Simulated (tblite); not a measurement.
CH$_{6}$F$_{2}$Si$_{2}$: geometry relaxation

CH$_{6}$F$_{2}$Si$_{2}$, computed with GFN2-xTB geometry optimisation, gas phase (tblite 0.8.0).

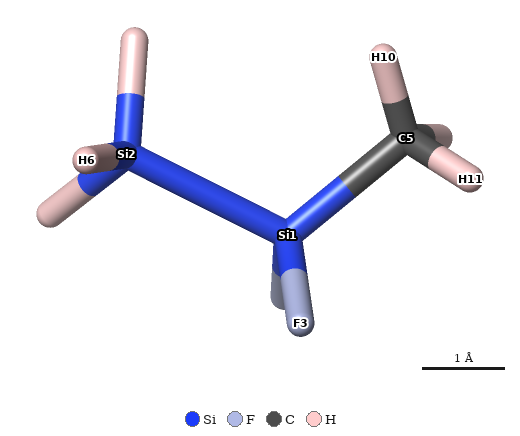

Fig. 1: The input geometry (stick view, seen on its broad side; atoms are numbered from 1 in the order of the input). Bond lengths as drawn: C–H 1.10 to 1.12 Å, C–Si 1.88 Å, F–Si 1.67 to 1.69 Å, H–Si 1.44 to 1.49 Å and Si–Si 2.23 Å.

Input file:
```
{"job": {"kind": "relax", "xc": "GFN2-xTB", "basis": "xTB"}, "charge": 0, "multiplicity": 1}
Si    -0.200782     0.621192    -0.394094
Si     1.730778    -0.129211     0.431204
F     -0.438585     2.136680     0.307902
F     -0.030730     0.671001    -2.056063
C     -1.672086    -0.481009     0.000612
H      2.121393     0.514098     1.663963
H      1.645732    -1.595102     0.572158
H      2.747970     0.168411    -0.622739
H     -1.992034    -0.917229    -0.953962
H     -1.438010    -1.217198     0.780204
H     -2.489280     0.222143     0.301758
```

The first line tells a small driver script what to run in tblite; the rest is the geometry in Å.

Launch command:
```bash
OMP_NUM_THREADS=1 python <driver script> task.json out
```

The program's output:
```
step      E/eV     max force
  0    -495.76623    1.596
  1    -495.90067    1.098
  2    -496.00016    1.059
  3    -496.03945    0.886
  4    -496.10877    0.652
  5    -496.12667    0.546
  6    -496.17442    0.461
  7    -496.18937    0.314
  8    -496.20243    0.291
  9    -496.20912    0.235
 10    -496.21597    0.216
 11    -496.21946    0.165
 12    -496.22144    0.092
 13    -496.22243    0.085
 14    -496.22308    0.070
 15    -496.22357    0.068
 16    -496.22399    0.053
 17    -496.22434    0.042
 18    -496.22461    0.043
 19    -496.22486    0.044
 20    -496.22520    0.060
 21    -496.22565    0.076
 22    -496.22607    0.065
 23    -496.22629    0.035
 24    -496.22639    0.030
 25    -496.22649    0.036
 26    -496.22671    0.055
 27    -496.22705    0.079
 28    -496.22741    0.070
 29    -496.22761    0.035
 30    -496.22768    0.023
 31    -496.22773    0.029
 32    -496.22786    0.042
 33    -496.22807    0.063
 34    -496.22833    0.061
 35    -496.22848    0.030
 36    -496.22853    0.015
 37    -496.22856    0.015
 38    -496.22860    0.024
 39    -496.22869    0.039
 40    -496.22882    0.046
 41    -496.22896    0.034
 42    -496.22905    0.021
 43    -496.22911    0.020
 44    -496.22916    0.023
 45    -496.22923    0.024
 46    -496.22930    0.021
 47    -496.22934    0.019
 48    -496.22940    0.022
 49    -496.22950    0.035
 50    -496.22966    0.045
 51    -496.22986    0.037
 52    -496.22999    0.024
 53    -496.23005    0.016
 54    -496.23009    0.019
 55    -496.23016    0.026
 56    -496.23030    0.029
 57    -496.23051    0.028
 58    -496.23068    0.035
 59    -496.23078    0.034
 60    -496.23094    0.038
 61    -496.23113    0.036
 62    -496.23139    0.057
 63    -496.23165    0.075
 64    -496.23252    0.131
 65    -496.23329    0.114
 66    -496.23458    0.139
 67    -496.23614    0.058
 68    -496.23437    0.316
 69    -496.23766    0.036
 70    -496.23842    0.031
 71    -496.23377    0.413
 72    -496.23929    0.024
 73    -496.23988    0.023
 74    -496.23528    0.402
 75    -496.24058    0.019
 76    -496.24104    0.020
 77    -496.23558    0.407
 78    -496.24152    0.015
 79    -496.24183    0.020
 80    -496.24089    0.227
 81    -496.24231    0.027
 82    -496.24251    0.035
 83    -496.24267    0.102
 84    -496.24285    0.047
 85    -496.24296    0.036
 86    -496.24332    0.021
 87    -496.24347    0.031
 88    -496.24357    0.014
 89    -496.24361    0.013
 90    -496.24364    0.015
 91    -496.24366    0.012
 92    -496.24369    0.010
 93    -496.24372    0.007
```

Trajectory as extended XYZ (Å, eV, eV/Å), 20 of the 32 frames kept, from step=0 to step=93:
```
11
Properties=species:S:1:pos:R:3:forces:R:3 step=0 energy=-495.76623
Si   -0.2008    0.6212   -0.3941   -0.0410   1.0780  -0.3700
Si    1.7308   -0.1292    0.4312    1.0980  -0.3390  -0.6170
F    -0.4386    2.1367    0.3079   -0.0470  -1.2190  -1.0280
F    -0.0307    0.6710   -2.0561   -0.4260   0.3470   1.3240
C    -1.6721   -0.4810    0.0006   -0.7230   1.1180  -0.4020
H     2.1214    0.5141    1.6640    0.1450   0.0250   0.3250
H     1.6457   -1.5951    0.5722    0.1080   0.1710   0.1210
H     2.7480    0.1684   -0.6227   -0.0820  -0.1870   0.4590
H    -1.9920   -0.9172   -0.9540   -0.0250  -0.3500   0.6010
H    -1.4380   -1.2172    0.7802   -0.4220   0.3240  -0.5190
H    -2.4893    0.2221    0.3018    0.4150  -0.9680   0.1060
11
Properties=species:S:1:pos:R:3:forces:R:3 step=6 energy=-496.17442
Si   -0.1639    0.6002   -0.3579   -0.3720   0.1750  -0.2090
Si    1.8372   -0.1475    0.4171   -0.0310  -0.0350  -0.2880
F    -0.4854    2.1028    0.1345    0.0230   0.0110  -0.0870
F    -0.1139    0.8094   -1.9583    0.0160   0.1260   0.0420
C    -1.7205   -0.4207   -0.0393    0.0810  -0.1630   0.2090
H     2.1593    0.4843    1.6850    0.1700   0.0320   0.1790
H     1.6942   -1.5943    0.6068    0.1700  -0.0380   0.0530
H     2.8549    0.1394   -0.6011    0.1060  -0.0920   0.1670
H    -2.0282   -0.9781   -0.9166   -0.1290   0.1510  -0.1120
H    -1.4968   -1.1629    0.7139   -0.0280  -0.2260   0.2490
H    -2.5526    0.1612    0.3467   -0.0060   0.0600  -0.2040
11
Properties=species:S:1:pos:R:3:forces:R:3 step=9 energy=-496.20912
Si   -0.1887    0.6033   -0.3649    0.0510  -0.0370   0.0140
Si    1.8473   -0.1486    0.4044   -0.2200   0.0830   0.0020
F    -0.4943    2.1168    0.0990   -0.0200   0.0040   0.0110
F    -0.1263    0.8528   -1.9566   -0.0260   0.0260  -0.0340
C    -1.7352   -0.4423   -0.0237    0.1340   0.0390  -0.0200
H     2.1832    0.4759    1.6956    0.0450  -0.0810  -0.1510
H     1.7239   -1.6007    0.6190    0.1280   0.0810  -0.0050
H     2.8958    0.1251   -0.5856    0.0290  -0.0660   0.1320
H    -2.0480   -0.9687   -0.9260   -0.0190   0.0610   0.1620
H    -1.5056   -1.1847    0.7385   -0.1820  -0.0110  -0.0450
H    -2.5677    0.1649    0.3313    0.0800  -0.1000  -0.0660
11
Properties=species:S:1:pos:R:3:forces:R:3 step=15 energy=-496.22357
Si   -0.1912    0.6075   -0.3716   -0.0450  -0.0220  -0.0060
Si    1.8333   -0.1428    0.3989   -0.0180  -0.0010  -0.0300
F    -0.5036    2.1203    0.0906   -0.0110  -0.0230   0.0310
F    -0.1390    0.8718   -1.9617   -0.0220  -0.0160   0.0000
C    -1.7304   -0.4446   -0.0199    0.0020   0.0110  -0.0120
H     2.1999    0.4640    1.6774    0.0170   0.0460   0.0460
H     1.7578   -1.5900    0.6215    0.0180  -0.0430  -0.0030
H     2.9148    0.1076   -0.5535    0.0470   0.0010  -0.0090
H    -2.0553   -0.9665   -0.9162    0.0100  -0.0010   0.0000
H    -1.5378   -1.1960    0.7420   -0.0150   0.0210  -0.0120
H    -2.5641    0.1625    0.3235    0.0170   0.0260  -0.0050
11
Properties=species:S:1:pos:R:3:forces:R:3 step=21 energy=-496.22565
Si   -0.1931    0.6001   -0.3735    0.0360   0.0020  -0.0040
Si    1.8369   -0.1430    0.3980    0.0620  -0.0310  -0.0310
F    -0.5122    2.1063    0.1061    0.0110  -0.0090   0.0120
F    -0.1562    0.8678   -1.9635    0.0000   0.0030   0.0040
C    -1.7343   -0.4415   -0.0242   -0.0050  -0.0100   0.0120
H     2.2036    0.4765    1.6749   -0.0160   0.0020  -0.0080
H     1.7745   -1.5960    0.6183    0.0030   0.0450   0.0010
H     2.9338    0.1032   -0.5451   -0.0340   0.0020   0.0240
H    -2.0573   -0.9668   -0.9175   -0.0270  -0.0040  -0.0350
H    -1.5513   -1.1892    0.7407    0.0010  -0.0270   0.0420
H    -2.5600    0.1762    0.3165   -0.0320   0.0260  -0.0180
11
Properties=species:S:1:pos:R:3:forces:R:3 step=24 energy=-496.22639
Si   -0.1895    0.5948   -0.3733   -0.0090  -0.0110   0.0010
Si    1.8438   -0.1445    0.3964   -0.0040   0.0070  -0.0140
F    -0.5144    2.0974    0.1143    0.0270  -0.0030   0.0070
F    -0.1643    0.8667   -1.9629    0.0160   0.0080   0.0030
C    -1.7363   -0.4417   -0.0247   -0.0070  -0.0030  -0.0010
H     2.2024    0.4823    1.6717   -0.0090  -0.0010   0.0020
H     1.7822   -1.5949    0.6173    0.0040   0.0040   0.0120
H     2.9409    0.1024   -0.5411    0.0070   0.0140  -0.0180
H    -2.0626   -0.9645   -0.9197    0.0040  -0.0140   0.0060
H    -1.5571   -1.1876    0.7446   -0.0300  -0.0030  -0.0010
H    -2.5609    0.1835    0.3083    0.0010   0.0030   0.0010
11
Properties=species:S:1:pos:R:3:forces:R:3 step=30 energy=-496.22768
Si   -0.1879    0.5785   -0.3722   -0.0020   0.0010   0.0010
Si    1.8543   -0.1420    0.3867   -0.0020  -0.0110   0.0100
F    -0.4965    2.0781    0.1356    0.0080   0.0040   0.0010
F    -0.1652    0.8687   -1.9587    0.0030   0.0020   0.0020
C    -1.7453   -0.4439   -0.0264   -0.0050   0.0030  -0.0030
H     2.1924    0.4913    1.6644    0.0140   0.0080  -0.0020
H     1.7984   -1.5895    0.6240    0.0200  -0.0110  -0.0050
H     2.9542    0.1122   -0.5477   -0.0210   0.0040   0.0040
H    -2.0692   -0.9711   -0.9195   -0.0040  -0.0050  -0.0020
H    -1.5883   -1.1860    0.7512    0.0050   0.0080   0.0040
H    -2.5627    0.1975    0.2935   -0.0150  -0.0040  -0.0090
11
Properties=species:S:1:pos:R:3:forces:R:3 step=33 energy=-496.22807
Si   -0.1881    0.5745   -0.3711    0.0050   0.0050  -0.0010
Si    1.8546   -0.1438    0.3898    0.0160  -0.0350  -0.0500
F    -0.4904    2.0735    0.1415    0.0030   0.0110   0.0010
F    -0.1655    0.8689   -1.9568    0.0060   0.0020   0.0010
C    -1.7489   -0.4427   -0.0285    0.0010   0.0000   0.0030
H     2.1948    0.4966    1.6613    0.0160   0.0100   0.0310
H     1.8091   -1.5936    0.6234    0.0140   0.0190   0.0010
H     2.9518    0.1158   -0.5487   -0.0380  -0.0020   0.0180
H    -2.0719   -0.9737   -0.9188   -0.0010  -0.0150  -0.0250
H    -1.5940   -1.1808    0.7524    0.0020  -0.0130   0.0230
H    -2.5671    0.1990    0.2865   -0.0230   0.0170  -0.0020
11
Properties=species:S:1:pos:R:3:forces:R:3 step=39 energy=-496.22869
Si   -0.1894    0.5679   -0.3675   -0.0020   0.0030   0.0050
Si    1.8567   -0.1473    0.3874   -0.0040   0.0180   0.0350
F    -0.4775    2.0682    0.1505   -0.0110  -0.0010   0.0010
F    -0.1612    0.8711   -1.9516   -0.0030  -0.0050   0.0030
C    -1.7569   -0.4431   -0.0301    0.0000   0.0030  -0.0020
H     2.1988    0.4997    1.6588    0.0020  -0.0120  -0.0150
H     1.8294   -1.5943    0.6268    0.0020  -0.0160  -0.0010
H     2.9439    0.1236   -0.5546    0.0100   0.0030  -0.0200
H    -2.0728   -0.9814   -0.9202    0.0090   0.0050   0.0140
H    -1.6097   -1.1752    0.7593   -0.0080   0.0130  -0.0060
H    -2.5769    0.2045    0.2721    0.0060  -0.0100  -0.0130
11
Properties=species:S:1:pos:R:3:forces:R:3 step=45 energy=-496.22923
Si   -0.1894    0.5630   -0.3576    0.0030  -0.0010   0.0030
Si    1.8620   -0.1496    0.3900    0.0020  -0.0070  -0.0220
F    -0.4786    2.0620    0.1638   -0.0020   0.0020  -0.0010
F    -0.1615    0.8662   -1.9419    0.0070   0.0040   0.0050
C    -1.7634   -0.4401   -0.0329    0.0020  -0.0040   0.0030
H     2.2104    0.4968    1.6578    0.0110   0.0070   0.0080
H     1.8562   -1.5981    0.6292   -0.0160   0.0090  -0.0100
H     2.9335    0.1314   -0.5698   -0.0030  -0.0010   0.0110
H    -2.0638   -0.9898   -0.9203    0.0060  -0.0130  -0.0080
H    -1.6333   -1.1605    0.7691   -0.0040  -0.0060   0.0140
H    -2.5878    0.2124    0.2436   -0.0060   0.0100  -0.0030
11
Properties=species:S:1:pos:R:3:forces:R:3 step=48 energy=-496.22940
Si   -0.1888    0.5647   -0.3543   -0.0110  -0.0120   0.0070
Si    1.8641   -0.1496    0.3889   -0.0130   0.0130   0.0120
F    -0.4823    2.0640    0.1647    0.0040  -0.0100  -0.0040
F    -0.1590    0.8656   -1.9393    0.0040   0.0040   0.0130
C    -1.7633   -0.4405   -0.0320   -0.0090  -0.0030  -0.0020
H     2.2156    0.4937    1.6593    0.0060  -0.0020  -0.0200
H     1.8554   -1.5978    0.6279   -0.0120   0.0020  -0.0130
H     2.9313    0.1329   -0.5744    0.0070  -0.0020   0.0090
H    -2.0579   -0.9938   -0.9197    0.0100  -0.0060   0.0030
H    -1.6407   -1.1586    0.7739    0.0100   0.0130   0.0010
H    -2.5900    0.2133    0.2359    0.0030   0.0020  -0.0060
11
Properties=species:S:1:pos:R:3:forces:R:3 step=54 energy=-496.23009
Si   -0.1905    0.5585   -0.3378    0.0010   0.0090  -0.0060
Si    1.8689   -0.1491    0.3896    0.0010  -0.0030  -0.0180
F    -0.4866    2.0570    0.1809    0.0020   0.0050   0.0130
F    -0.1505    0.8648   -1.9213   -0.0030   0.0040  -0.0070
C    -1.7710   -0.4409   -0.0329    0.0010   0.0010  -0.0020
H     2.2427    0.4942    1.6520   -0.0060  -0.0070   0.0100
H     1.8603   -1.5999    0.6126    0.0000   0.0080   0.0060
H     2.9253    0.1415   -0.5836    0.0040  -0.0080   0.0020
H    -2.0366   -1.0175   -0.9147   -0.0020  -0.0140   0.0020
H    -1.6738   -1.1363    0.7955    0.0100   0.0080   0.0070
H    -2.6038    0.2216    0.1907   -0.0090  -0.0040  -0.0060
11
Properties=species:S:1:pos:R:3:forces:R:3 step=60 energy=-496.23094
Si   -0.1950    0.5646   -0.3249   -0.0050  -0.0080  -0.0130
Si    1.8736   -0.1445    0.3791    0.0030  -0.0160   0.0320
F    -0.4934    2.0566    0.2127    0.0020  -0.0120  -0.0100
F    -0.1448    0.8764   -1.9070   -0.0200   0.0310  -0.0080
C    -1.7772   -0.4405   -0.0368    0.0330   0.0120   0.0140
H     2.2676    0.4774    1.6475   -0.0230   0.0070  -0.0140
H     1.8551   -1.5952    0.5978    0.0020  -0.0190  -0.0010
H     2.9310    0.1388   -0.5954   -0.0160   0.0030  -0.0050
H    -2.0053   -1.0669   -0.8943    0.0250  -0.0110  -0.0160
H    -1.6991   -1.0901    0.8295    0.0000  -0.0060   0.0230
H    -2.6282    0.2172    0.1228   -0.0020   0.0190  -0.0010
11
Properties=species:S:1:pos:R:3:forces:R:3 step=63 energy=-496.23165
Si   -0.1939    0.5685   -0.3340   -0.0050  -0.0110   0.0010
Si    1.8688   -0.1472    0.3807    0.0040  -0.0180  -0.0070
F    -0.4917    2.0584    0.2084    0.0020   0.0010  -0.0070
F    -0.1516    0.8870   -1.9148   -0.0130   0.0220  -0.0060
C    -1.7711   -0.4404   -0.0357   -0.0290  -0.0200   0.0110
H     2.2556    0.4778    1.6486   -0.0150   0.0080   0.0010
H     1.8467   -1.5984    0.5990    0.0010  -0.0070   0.0020
H     2.9310    0.1331   -0.5902   -0.0170   0.0000   0.0030
H    -2.0029   -1.0682   -0.8941    0.0290   0.0310   0.0500
H    -1.6812   -1.0917    0.8307   -0.0180   0.0310  -0.0320
H    -2.6254    0.2149    0.1324    0.0620  -0.0380  -0.0160
11
Properties=species:S:1:pos:R:3:forces:R:3 step=69 energy=-496.23766
Si   -0.1956    0.5875   -0.3308    0.0020   0.0080   0.0350
Si    1.8614   -0.1616    0.3610   -0.0010   0.0020   0.0230
F    -0.4979    2.0504    0.2759    0.0050   0.0310   0.0000
F    -0.1756    0.9742   -1.8965   -0.0140  -0.0020   0.0120
C    -1.7564   -0.4423   -0.0348    0.0090   0.0020  -0.0150
H     2.2619    0.4447    1.6355   -0.0150   0.0000  -0.0270
H     1.8214   -1.6135    0.5684    0.0050  -0.0160  -0.0040
H     2.9148    0.1182   -0.6167    0.0170   0.0000  -0.0090
H    -1.8785   -1.1912   -0.8116   -0.0150  -0.0280   0.0040
H    -1.7274   -0.9593    0.9199    0.0030  -0.0040  -0.0010
H    -2.6437    0.1866   -0.0393    0.0040   0.0070  -0.0180
11
Properties=species:S:1:pos:R:3:forces:R:3 step=72 energy=-496.23929
Si   -0.1965    0.5889   -0.3212   -0.0050   0.0140   0.0160
Si    1.8639   -0.1643    0.3559    0.0010  -0.0010   0.0120
F    -0.4980    2.0463    0.3001    0.0060   0.0150  -0.0070
F    -0.1785    0.9883   -1.8842   -0.0130   0.0010   0.0210
C    -1.7585   -0.4424   -0.0374    0.0030  -0.0030   0.0060
H     2.2726    0.4393    1.6282   -0.0120   0.0030  -0.0110
H     1.8254   -1.6170    0.5585    0.0040  -0.0130  -0.0040
H     2.9125    0.1195   -0.6264    0.0100  -0.0030  -0.0090
H    -1.8521   -1.2234   -0.7863   -0.0060  -0.0200   0.0050
H    -1.7568   -0.9201    0.9384    0.0050  -0.0030  -0.0090
H    -2.6497    0.1788   -0.0947    0.0070   0.0080  -0.0200
11
Properties=species:S:1:pos:R:3:forces:R:3 step=78 energy=-496.24152
Si   -0.1979    0.5950   -0.3087   -0.0060   0.0020   0.0020
Si    1.8648   -0.1707    0.3471    0.0020   0.0020   0.0000
F    -0.4985    2.0433    0.3342    0.0050   0.0030  -0.0050
F    -0.1884    1.0177   -1.8653   -0.0050   0.0050   0.0090
C    -1.7570   -0.4437   -0.0398   -0.0090  -0.0030   0.0080
H     2.2815    0.4293    1.6176   -0.0020   0.0030   0.0050
H     1.8256   -1.6247    0.5432    0.0030  -0.0010  -0.0060
H     2.9075    0.1176   -0.6410    0.0030  -0.0080  -0.0040
H    -1.8053   -1.2738   -0.7391    0.0040   0.0030   0.0140
H    -1.7971   -0.8565    0.9645   -0.0020  -0.0010  -0.0110
H    -2.6510    0.1603   -0.1818    0.0080  -0.0050  -0.0120
11
Properties=species:S:1:pos:R:3:forces:R:3 step=84 energy=-496.24285
Si   -0.1995    0.6011   -0.2940   -0.0020  -0.0020  -0.0110
Si    1.8663   -0.1766    0.3373    0.0000   0.0090   0.0060
F    -0.4985    2.0415    0.3676    0.0030  -0.0120   0.0020
F    -0.1989    1.0476   -1.8436    0.0020   0.0040  -0.0070
C    -1.7558   -0.4451   -0.0411   -0.0330  -0.0100   0.0090
H     2.2906    0.4190    1.6073    0.0060  -0.0020   0.0090
H     1.8269   -1.6318    0.5266    0.0010   0.0070  -0.0070
H     2.9021    0.1149   -0.6571   -0.0020  -0.0090  -0.0020
H    -1.7572   -1.3215   -0.6851    0.0060   0.0370   0.0290
H    -1.8446   -0.7919    0.9857   -0.0080   0.0130  -0.0390
H    -2.6471    0.1366   -0.2726    0.0250  -0.0340   0.0110
11
Properties=species:S:1:pos:R:3:forces:R:3 step=87 energy=-496.24347
Si   -0.2014    0.6072   -0.2844    0.0000  -0.0050  -0.0120
Si    1.8665   -0.1787    0.3305    0.0010   0.0040   0.0080
F    -0.4990    2.0408    0.3922   -0.0010  -0.0140   0.0080
F    -0.2064    1.0721   -1.8285    0.0050   0.0010  -0.0120
C    -1.7549   -0.4457   -0.0411   -0.0120  -0.0110  -0.0090
H     2.2995    0.4093    1.6013    0.0080  -0.0040   0.0040
H     1.8246   -1.6349    0.5111   -0.0040   0.0050  -0.0010
H     2.8989    0.1090   -0.6686   -0.0040   0.0010  -0.0020
H    -1.7188   -1.3543   -0.6371    0.0070   0.0270   0.0140
H    -1.8829   -0.7407    0.9968   -0.0060   0.0120  -0.0120
H    -2.6416    0.1096   -0.3412    0.0050  -0.0160   0.0150
11
Properties=species:S:1:pos:R:3:forces:R:3 step=93 energy=-496.24372
Si   -0.2023    0.6105   -0.2841    0.0010  -0.0030   0.0000
Si    1.8654   -0.1783    0.3290    0.0000   0.0000   0.0010
F    -0.5002    2.0379    0.4049   -0.0020  -0.0030   0.0000
F    -0.2072    1.0838   -1.8259    0.0030   0.0010  -0.0010
C    -1.7540   -0.4454   -0.0421    0.0000   0.0010   0.0010
H     2.3065    0.4026    1.6004    0.0000  -0.0020  -0.0020
H     1.8186   -1.6350    0.5033   -0.0030  -0.0010   0.0040
H     2.8954    0.1063   -0.6733    0.0000   0.0060  -0.0030
H    -1.6991   -1.3677   -0.6136   -0.0040   0.0020   0.0040
H    -1.8974   -0.7136    1.0006    0.0040  -0.0030   0.0020
H    -2.6414    0.0928   -0.3682    0.0020   0.0020  -0.0060
```

Key numbers:

```tsv
quantity	value
outcome	converged
total energy	−496.2437 eV
hardware	1 CPU thread, shared host
wall time	1.6 s
peak memory	0.18 GiB
```

Hardware used: one thread of Intel Xeon Platinum 8259CL. The machine was shared with other jobs.
